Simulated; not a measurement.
# States layer by layer in 1T-BiSCl bilayer

The density of states of 1T-BiSCl bilayer, projected onto the atoms of each layer (PBE-D3(BJ), 12 × 12 k-points in the plane). Symbols along the top name the layers, the dashed line is the valence edge. The brightest or darkest 1 % of values share one colour.

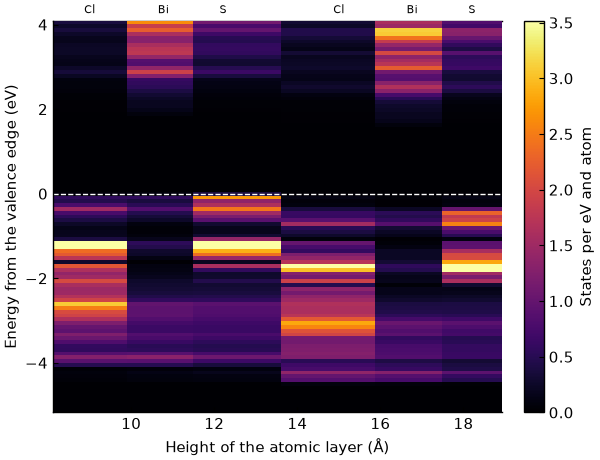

On this mesh of k-points the gap is 1.58 eV, and no layer has states in it. In the top 1 eV of the valence band the S layer at 12.2 Å has the most states per atom (1.09 per eV), in the lowest 1 eV of the conduction band the Bi layer at 16.8 Å (0.48). Only some of the empty bands were computed, so the map stops below the last of them and may lack states near its top. Spin–orbit coupling is left out. Whether such a sheet can be made isn't tested here.

Cost of the run (SCF, bands and DOS, PBE-D3(BJ), BiSCl, 6 atoms, k-mesh 12×12×1, cutoff 420 eV): 16 s of wall time on 4 threads of Intel Xeon Platinum 8488C (Sapphire Rapids), shared host.
